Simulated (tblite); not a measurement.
**Geometry relaxation of C$_{4}$H$_{11}$BO$_{2}$ (part 1 of 4)**

System: C$_{4}$H$_{11}$BO$_{2}$ (1-butaneboronic acid).
Method: GFN2-xTB geometry optimisation, gas phase (tblite 0.8.0).

It belongs to a series of runs on one base structure; here: constitutional isomer.

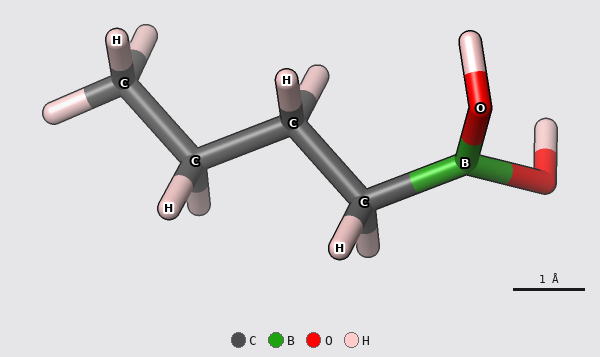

The input geometry (stick view, seen at a tilt). Bond lengths as drawn: B–C 1.59 Å, B–O 1.46 Å, C–C 1.51 to 1.54 Å, C–H 1.10 to 1.13 Å and H–O 0.98 to 0.99 Å.

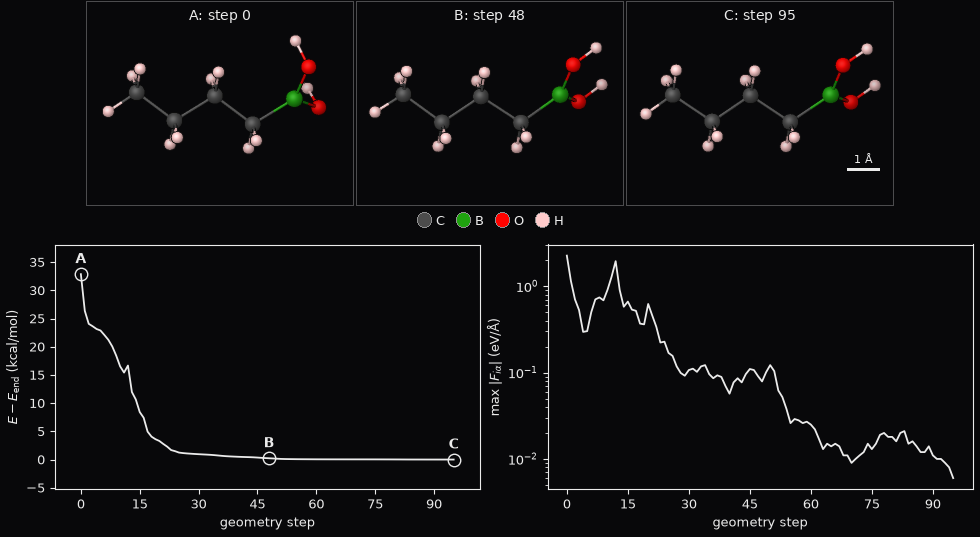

Frames of the relaxation (ball-and-stick view, seen at a tilt) above the curves, on which the letters mark them (steps are counted from 0).

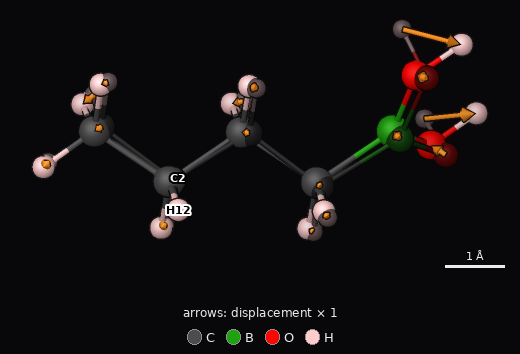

Start (faint) and end (solid) with the displacements as orange arrows, at true length (ball-and-stick view, seen at a tilt). The two geometries are laid on each other by the best rigid fit. The largest move after the best rigid fit is that of H18, 1.05 Å. By element the largest moves are H 1.05 Å, O 0.31 Å, B 0.21 Å, C 0.16 Å. Distances before and after: B5–O6 1.465 → 1.355 Å, C2–H12 1.125 → 1.092 Å, C1–H8 1.120 → 1.088 Å, O6–H17 0.987 → 0.959 Å. Among the angles that change: B5–O6–H17 105.0° → 117.5°, B5–O7–H18 104.9° → 117.3°, O6–B5–O7 119.7° → 123.1°. After 95 geometry steps the energy has fallen by 32.9 kcal/mol. The largest force component goes from 2.3 to 0.006 eV/Å. (Atoms are counted from 1 in the order of the input.)

The input and output of the run follow.

### The input
```
{"job": {"kind": "relax", "xc": "GFN2-xTB", "basis": "xTB"}, "charge": 0, "multiplicity": 1}
C     -2.695600     0.259600    -0.247800
C     -1.508900    -0.628000     0.038600
C     -0.185400     0.159800     0.005900
C      1.004700    -0.733700     0.293100
B      2.373800     0.074000     0.245400
O      3.396600    -0.294000    -0.736100
O      2.620500     1.175000     1.168800
H     -2.768200     1.079800     0.511500
H     -3.631000    -0.343400    -0.205900
H     -2.617100     0.707500    -1.255700
H     -1.475200    -1.452400    -0.705700
H     -1.636300    -1.088500     1.057400
H     -0.244900     0.984100     0.764600
H     -0.072000     0.614300    -1.010600
H      0.902100    -1.173200     1.318600
H      1.045500    -1.564900    -0.429500
H      3.198000     0.256800    -1.530300
H      2.284800     1.973800     0.705900
```

The first line tells a small driver script what to run in tblite; the rest is the geometry in Å.

Command:
```bash
OMP_NUM_THREADS=1 python <driver script> task.json out
```

### Output
```
step      E/eV     max force
  0    -641.41677    2.542
  1    -641.69879    1.507
  2    -641.79842    0.785
  3    -641.81724    0.560
  4    -641.83826    0.403
  5    -641.84992    0.371
  6    -641.88477    0.682
  7    -641.92134    0.825
  8    -641.97243    0.901
  9    -642.04247    0.890
 10    -642.12532    1.013
 11    -642.17317    1.660
 12    -642.11921    2.581
 13    -642.32254    0.933
 14    -642.38028    0.701
 15    -642.47676    0.697
 16    -642.52040    0.647
 17    -642.62696    0.528
 18    -642.66565    0.375
 19    -642.68524    0.403
 20    -642.69898    0.864
 21    -642.72178    0.502
 22    -642.74273    0.411
 23    -642.76896    0.240
 24    -642.77734    0.247
 25    -642.78816    0.206
 26    -642.79197    0.187
 27    -642.79475    0.138
 28    -642.79690    0.105
 29    -642.79891    0.099
 30    -642.80060    0.134
 31    -642.80218    0.138
 32    -642.80370    0.117
 33    -642.80550    0.122
 34    -642.80781    0.134
 35    -642.81062    0.117
 36    -642.81354    0.088
 37    -642.81591    0.110
 38    -642.81763    0.097
 39    -642.81905    0.082
 40    -642.82040    0.068
 41    -642.82157    0.086
 42    -642.82250    0.098
 43    -642.82340    0.085
 44    -642.82464    0.103
 45    -642.82649    0.117
 46    -642.82862    0.116
 47    -642.83042    0.093
 48    -642.83194    0.093
 49    -642.83358    0.112
 50    -642.83539    0.123
 51    -642.83692    0.107
 52    -642.83781    0.064
 53    -642.83827    0.057
 54    -642.83860    0.044
 55    -642.83899    0.035
 56    -642.83921    0.034
 57    -642.83938    0.032
 58    -642.83955    0.028
 59    -642.83975    0.028
 60    -642.83991    0.026
 61    -642.84000    0.024
 62    -642.84007    0.019
 63    -642.84014    0.014
 64    -642.84021    0.015
 65    -642.84025    0.016
 66    -642.84028    0.017
 67    -642.84031    0.016
 68    -642.84034    0.013
 69    -642.84036    0.012
 70    -642.84038    0.012
 71    -642.84039    0.014
 72    -642.84041    0.014
 73    -642.84044    0.014
 74    -642.84048    0.015
 75    -642.84053    0.016
 76    -642.84059    0.016
 77    -642.84066    0.019
 78    -642.84074    0.021
 79    -642.84083    0.021
 80    -642.84093    0.021
 81    -642.84105    0.021
 82    -642.84121    0.022
 83    -642.84137    0.023
 84    -642.84147    0.019
 85    -642.84153    0.016
 86    -642.84157    0.016
 87    -642.84161    0.015
 88    -642.84166    0.013
 89    -642.84169    0.015
 90    -642.84171    0.011
 91    -642.84174    0.013
 92    -642.84178    0.012
 93    -642.84181    0.011
 94    -642.84184    0.011
 95    -642.84185    0.009
```

### Trajectory as extended XYZ (Å, eV, eV/Å), 45 of the 96 frames kept, from step=0 to step=95
```
18
Properties=species:S:1:pos:R:3:forces:R:3 step=0 energy=-641.41677
C    -2.6956    0.2596   -0.2478   -0.8470   0.4430   0.0970
C    -1.5089   -0.6280    0.0386    0.3490  -0.5730   0.5230
C    -0.1854    0.1598    0.0059   -0.7230   0.5860  -0.1460
C     1.0047   -0.7337    0.2931    0.6950  -0.6520   0.6420
B     2.3738    0.0740    0.2454    1.6940   0.6590   0.0700
O     3.3966   -0.2940   -0.7361   -1.9480   1.5920   0.3620
O     2.6205    1.1750    1.1688   -0.8740  -0.6010  -2.2620
H    -2.7682    1.0798    0.5115    0.0190  -0.6680  -0.7020
H    -3.6310   -0.3434   -0.2059    0.5780   0.5290  -0.0350
H    -2.6171    0.7075   -1.2557   -0.0750  -0.1610   0.5510
H    -1.4752   -1.4524   -0.7057    0.0510   0.4190   0.4280
H    -1.6363   -1.0885    1.0574    0.1760   0.3200  -0.8660
H    -0.2449    0.9841    0.7646    0.0990  -0.5940  -0.6460
H    -0.0720    0.6143   -1.0106   -0.1030  -0.1900   0.7140
H     0.9021   -1.1732    1.3186   -0.0720   0.2400  -0.7790
H     1.0455   -1.5649   -0.4295   -0.1690   0.2220   0.3100
H     3.1980    0.2568   -1.5303    0.5890  -0.8450   0.9130
H     2.2848    1.9738    0.7059    0.5630  -0.7250   0.8250
18
Properties=species:S:1:pos:R:3:forces:R:3 step=2 energy=-641.79842
C    -2.7105    0.2649   -0.2450    0.2820  -0.1950  -0.0410
C    -1.5050   -0.6337    0.0480   -0.0560   0.2660  -0.1640
C    -0.1981    0.1643    0.0052    0.2760  -0.3970   0.0970
C     1.0257   -0.7420    0.3076    0.0570   0.2110  -0.1200
B     2.4160    0.0898    0.2456   -0.7030  -0.3480  -0.0370
O     3.3382   -0.2508   -0.7104   -0.0410   0.1990  -0.0660
O     2.5986    1.1440    1.1028   -0.0580   0.1090  -0.1910
H    -2.7688    1.0617    0.4914   -0.0610   0.0260  -0.0270
H    -3.6173   -0.3277   -0.2068   -0.1490   0.0430   0.0050
H    -2.6200    0.7031   -1.2385   -0.0390   0.0170   0.0800
H    -1.4729   -1.4400   -0.6921    0.0520   0.0700   0.0980
H    -1.6302   -1.0808    1.0343    0.0620  -0.0350   0.0140
H    -0.2423    0.9677    0.7454    0.0110  -0.0320  -0.0760
H    -0.0761    0.6094   -0.9894   -0.0580  -0.0090   0.1230
H     0.8983   -1.1686    1.2987   -0.1040  -0.1030   0.0660
H     1.0401   -1.5592   -0.4191   -0.0310   0.0290   0.1490
H     3.2163    0.2391   -1.5162    0.3490  -0.0560  -0.1480
H     2.2993    1.9651    0.7269    0.2110   0.2060   0.2390
18
Properties=species:S:1:pos:R:3:forces:R:3 step=4 energy=-641.83826
C    -2.7028    0.2585   -0.2458   -0.1110   0.0700   0.0190
C    -1.5040   -0.6261    0.0447    0.1200  -0.1430   0.0970
C    -0.1884    0.1501    0.0089   -0.0830   0.1370  -0.0130
C     1.0287   -0.7392    0.3077   -0.2400  -0.2960   0.1320
B     2.3892    0.0788    0.2421   -0.0750   0.1810  -0.1600
O     3.3264   -0.2364   -0.7067   -0.0260  -0.0360  -0.1360
O     2.5921    1.1399    1.0843   -0.1460   0.0890   0.0500
H    -2.7719    1.0596    0.4863   -0.0150   0.0250   0.0110
H    -3.6216   -0.3225   -0.2067   -0.0040   0.0150   0.0000
H    -2.6222    0.7038   -1.2329    0.0050   0.0390  -0.0720
H    -1.4696   -1.4349   -0.6857    0.0410  -0.0480  -0.0530
H    -1.6259   -1.0806    1.0300    0.0290  -0.0080   0.0240
H    -0.2408    0.9623    0.7383    0.0460  -0.0240   0.0290
H    -0.0793    0.6076   -0.9794    0.0270  -0.0230  -0.0080
H     0.8924   -1.1727    1.2975   -0.0600  -0.0660   0.0570
H     1.0378   -1.5575   -0.4100   -0.0040  -0.1180  -0.0010
H     3.2389    0.2355   -1.5257    0.2960   0.0020  -0.1240
H     2.3125    1.9799    0.7416    0.2000   0.2040   0.1470
18
Properties=species:S:1:pos:R:3:forces:R:3 step=6 energy=-641.88477
C    -2.7001    0.2551   -0.2458   -0.1600   0.1390  -0.0040
C    -1.4955   -0.6262    0.0471   -0.2150  -0.1450   0.0360
C    -0.1832    0.1402    0.0136   -0.2910   0.1930  -0.0510
C     1.0116   -0.7605    0.3190    0.0470  -0.1070   0.0540
B     2.3456    0.0833    0.2200    0.5000   0.4440  -0.1360
O     3.3032   -0.2196   -0.7144   -0.2350  -0.1310  -0.3060
O     2.5653    1.1407    1.0621   -0.4110   0.1610   0.1090
H    -2.7778    1.0597    0.4808    0.0430   0.0340   0.0710
H    -3.6285   -0.3139   -0.2066    0.0940  -0.0470  -0.0090
H    -2.6249    0.7082   -1.2314    0.0440  -0.0240  -0.0600
H    -1.4603   -1.4329   -0.6820    0.0240  -0.1160  -0.1170
H    -1.6165   -1.0822    1.0282   -0.0170  -0.0440   0.1250
H    -0.2336    0.9537    0.7327    0.0550   0.0920   0.2200
H    -0.0806    0.6030   -0.9672    0.1220  -0.0110  -0.1980
H     0.8765   -1.1874    1.3049   -0.0720  -0.1200   0.2060
H     1.0332   -1.5699   -0.3979   -0.0640  -0.3100  -0.1280
H     3.3034    0.2313   -1.5526    0.2380   0.0170   0.1260
H     2.3535    2.0239    0.7778    0.2980  -0.0260   0.0620
18
Properties=species:S:1:pos:R:3:forces:R:3 step=9 energy=-642.04247
C    -2.7093    0.2604   -0.2465    0.0990  -0.0640  -0.0280
C    -1.5045   -0.6401    0.0541   -0.2870   0.1990  -0.1620
C    -0.1970    0.1308    0.0220    0.1310  -0.2610   0.0490
C     0.9784   -0.8188    0.3485    0.5830   0.6070  -0.2880
B     2.2864    0.1426    0.1500    0.3850  -0.1490   0.3350
O     3.2167   -0.1988   -0.7886   -0.5740  -0.0870  -0.3760
O     2.4350    1.1787    1.0264   -0.6870   0.1730  -0.1590
H    -2.7866    1.0672    0.4791    0.1010  -0.0150   0.0600
H    -3.6382   -0.3008   -0.2081   -0.0190  -0.1010  -0.0340
H    -2.6253    0.7157   -1.2364    0.0530  -0.1340   0.1120
H    -1.4361   -1.4432   -0.6871   -0.1780   0.0470   0.0860
H    -1.5981   -1.0934    1.0417   -0.1960  -0.0270  -0.0200
H    -0.2091    0.9434    0.7492   -0.0480  -0.0470   0.0800
H    -0.0672    0.5883   -0.9629    0.0730  -0.0960  -0.0210
H     0.8284   -1.2387    1.3471    0.1310   0.1490  -0.2180
H     1.0122   -1.6386   -0.3773   -0.1070   0.1110   0.2150
H     3.5002    0.2276   -1.5975    0.0600   0.2270   0.5940
H     2.5053    2.1241    0.8746    0.4770  -0.5320  -0.2250
18
Properties=species:S:1:pos:R:3:forces:R:3 step=11 energy=-642.17317
C    -2.7221    0.2694   -0.2461    0.2640  -0.2680   0.0780
C    -1.5375   -0.6453    0.0520    0.7600   0.1400   0.0650
C    -0.2099    0.1282    0.0240    0.6140  -0.2100   0.0420
C     1.0132   -0.8002    0.3420   -0.3840  -0.1260   0.0810
B     2.3417    0.1810    0.1502   -1.2890  -0.9990   0.3090
O     3.1286   -0.2165   -0.8726   -0.7470  -0.3040   0.6780
O     2.3072    1.2249    1.0165   -0.3090  -1.0110  -0.3370
H    -2.7760    1.0703    0.4896   -0.0200  -0.0490  -0.0580
H    -3.6351   -0.3101   -0.2126   -0.2430   0.0170  -0.0060
H    -2.6165    0.7053   -1.2367   -0.0260   0.0290   0.0190
H    -1.4463   -1.4516   -0.6913   -0.2920   0.1800   0.1980
H    -1.6146   -1.1007    1.0497   -0.2390   0.0720  -0.2750
H    -0.2029    0.9393    0.7758   -0.1480  -0.3350  -0.3980
H    -0.0476    0.5728   -0.9770   -0.1830  -0.1160   0.4280
H     0.8259   -1.2431    1.3466    0.3960   0.4740  -0.5380
H     0.9941   -1.6675   -0.3598    0.1980   0.7170   0.3580
H     3.5758    0.2537   -1.5430    0.7850   0.9250  -0.3220
H     2.6133    2.0963    0.8810    0.8620   0.8660  -0.3230
18
Properties=species:S:1:pos:R:3:forces:R:3 step=13 energy=-642.32254
C    -2.7138    0.2607   -0.2447    0.0580  -0.0590   0.0310
C    -1.5204   -0.6396    0.0532    0.2580  -0.0310   0.0510
C    -0.1943    0.1152    0.0276    0.0590  -0.0140   0.0130
C     1.0047   -0.8067    0.3472   -0.2050   0.0180   0.0020
B     2.2971    0.1591    0.1490   -0.3660  -0.3390   0.0400
O     3.1025   -0.1996   -0.8684    0.0520   0.0400  -0.6500
O     2.2957    1.2161    0.9860   -0.0110   0.6370  -0.0290
H    -2.7791    1.0665    0.4830    0.0270  -0.0140   0.0330
H    -3.6421   -0.3038   -0.2128   -0.0160  -0.0330   0.0030
H    -2.6188    0.7065   -1.2316    0.0210  -0.0050  -0.0400
H    -1.4487   -1.4443   -0.6824   -0.1990  -0.0090  -0.0070
H    -1.6153   -1.0992    1.0400   -0.1920   0.0060  -0.0310
H    -0.2031    0.9263    0.7620   -0.0710  -0.0880  -0.0660
H    -0.0529    0.5676   -0.9591   -0.0110  -0.0340   0.0320
H     0.8273   -1.2387    1.3367    0.2780   0.2470  -0.0210
H     0.9953   -1.6560   -0.3448    0.1500   0.2290  -0.0050
H     3.6136    0.2615   -1.5467   -0.1240   0.2050   0.9020
H     2.6434    2.1145    0.8942    0.2910  -0.7560  -0.2580
18
Properties=species:S:1:pos:R:3:forces:R:3 step=15 energy=-642.47676
C    -2.7113    0.2571   -0.2410    0.0540   0.0150  -0.0310
C    -1.5139   -0.6410    0.0553   -0.1020  -0.1230   0.0110
C    -0.1882    0.1096    0.0287   -0.2250   0.0360  -0.0310
C     1.0131   -0.7897    0.3421   -0.3120  -0.2340   0.1020
B     2.2948    0.1414    0.1629   -0.4150   0.1680  -0.4180
O     3.0296   -0.2096   -0.9290    0.1820   0.4940   0.1080
O     2.2246    1.2466    0.9602    0.5710  -0.0650  -0.3940
H    -2.7694    1.0634    0.4893   -0.0350  -0.0510  -0.0380
H    -3.6422   -0.3118   -0.2154    0.1160   0.0570   0.0450
H    -2.6120    0.6978   -1.2309   -0.0110   0.0320   0.0040
H    -1.4781   -1.4453   -0.6802   -0.0210  -0.0650  -0.0550
H    -1.6465   -1.1008    1.0354    0.0050  -0.0180   0.0660
H    -0.2098    0.9120    0.7651   -0.0410   0.0760  -0.0230
H    -0.0458    0.5541   -0.9575   -0.0470   0.0650  -0.0340
H     0.8586   -1.2094    1.3233    0.0980   0.0060   0.4970
H     1.0000   -1.6389   -0.3306    0.1660  -0.0800  -0.2960
H     3.6515    0.3158   -1.4505   -0.1640   0.0650   0.6640
H     2.7363    2.0552    0.8613    0.1800  -0.3770  -0.1750
18
Properties=species:S:1:pos:R:3:forces:R:3 step=17 energy=-642.62696
C    -2.7016    0.2524   -0.2405   -0.1360   0.0840  -0.0680
C    -1.5126   -0.6514    0.0575   -0.5190  -0.0330  -0.0920
C    -0.2001    0.1045    0.0277   -0.2730  -0.1240   0.0300
C     0.9872   -0.7962    0.3479    0.1270  -0.0940   0.0590
B     2.2426    0.1308    0.1366   -0.0220   0.3970  -0.2720
O     2.9839   -0.1833   -0.9530    0.2470   0.2430   0.1630
O     2.2256    1.2495    0.9069    0.3580  -0.1830  -0.0710
H    -2.7651    1.0554    0.4902   -0.0050   0.0170  -0.0030
H    -3.6327   -0.3129   -0.2128    0.0380   0.0210   0.0240
H    -2.6080    0.6946   -1.2302    0.0170   0.0340   0.0020
H    -1.5070   -1.4512   -0.6821    0.1340  -0.1150  -0.0370
H    -1.6732   -1.1030    1.0357    0.1490  -0.0660   0.1020
H    -0.2224    0.9063    0.7603   -0.0570   0.1430   0.0530
H    -0.0480    0.5501   -0.9564   -0.0860   0.0180  -0.0480
H     0.8994   -1.1786    1.3555   -0.1310  -0.1490   0.1910
H     1.0232   -1.6237   -0.3471   -0.1150  -0.2990  -0.0630
H     3.6677    0.3843   -1.3124    0.0150   0.1290   0.2210
H     2.8324    1.9788    0.8042    0.2600  -0.0230  -0.1940
18
Properties=species:S:1:pos:R:3:forces:R:3 step=19 energy=-642.68524
C    -2.7047    0.2548   -0.2434   -0.1700   0.0370  -0.0210
C    -1.5343   -0.6613    0.0560   -0.1290   0.0070  -0.0180
C    -0.2208    0.0966    0.0292   -0.0200  -0.1280   0.0610
C     0.9739   -0.8079    0.3545    0.1400   0.1100  -0.0870
B     2.2069    0.1441    0.1041    0.0840   0.0480   0.0340
O     2.9724   -0.1570   -0.9645    0.3620   0.1770  -0.0130
O     2.2446    1.2505    0.8765    0.3020   0.1300   0.1310
H    -2.7633    1.0529    0.4913   -0.0060   0.0580   0.0040
H    -3.6276   -0.3125   -0.2102   -0.1970   0.0050  -0.0240
H    -2.6048    0.6956   -1.2315   -0.0020   0.0450  -0.0210
H    -1.5163   -1.4617   -0.6861    0.0710  -0.0570   0.0420
H    -1.6807   -1.1082    1.0417    0.0760  -0.0530  -0.0220
H    -0.2324    0.9091    0.7602   -0.1070  -0.0530  -0.0530
H    -0.0542    0.5475   -0.9575   -0.1640  -0.1080   0.1090
H     0.9148   -1.1701    1.3840   -0.1450  -0.0970  -0.2730
H     1.0300   -1.6319   -0.3577   -0.2350  -0.1470   0.2800
H     3.6837    0.4318   -1.2214    0.0130   0.0740   0.0370
H     2.9044    1.9339    0.7631    0.1260  -0.0480  -0.1650
18
Properties=species:S:1:pos:R:3:forces:R:3 step=22 energy=-642.74273
C    -2.7243    0.2597   -0.2472    0.0470  -0.1220   0.0540
C    -1.5610   -0.6693    0.0540    0.2790  -0.0470   0.0810
C    -0.2390    0.0811    0.0352    0.0500   0.0920  -0.0390
C     0.9765   -0.8056    0.3495   -0.2020   0.0460  -0.0560
B     2.1992    0.1606    0.0854    0.1800  -0.1560   0.1950
O     2.9924   -0.1292   -0.9673    0.3390   0.2290  -0.0370
O     2.2853    1.2566    0.8722    0.2270   0.1340   0.0470
H    -2.7637    1.0574    0.4919   -0.0660  -0.0050  -0.0480
H    -3.6462   -0.3102   -0.2114   -0.1940   0.1110  -0.0590
H    -2.6040    0.7011   -1.2343   -0.0840   0.0010   0.0280
H    -1.5155   -1.4749   -0.6842   -0.0890   0.0210   0.0550
H    -1.6786   -1.1179    1.0436   -0.1180  -0.0400  -0.0540
H    -0.2515    0.9052    0.7556   -0.1010  -0.1310  -0.0100
H    -0.0770    0.5342   -0.9485   -0.1440  -0.0730  -0.0120
H     0.9091   -1.1756    1.3757   -0.0110   0.0240  -0.1770
H     1.0089   -1.6547   -0.3362   -0.1020   0.0100   0.1510
H     3.7077    0.4817   -1.1611   -0.0350  -0.0300  -0.0370
H     2.9729    1.9060    0.7156    0.0220  -0.0640  -0.0810
```

The GFN2-xTB geometry optimisation behind this (18 atoms in its input) took 0.5 s on one thread of Arm Neoverse V1, with a peak memory of 0.18 GiB. The host was shared with other jobs.
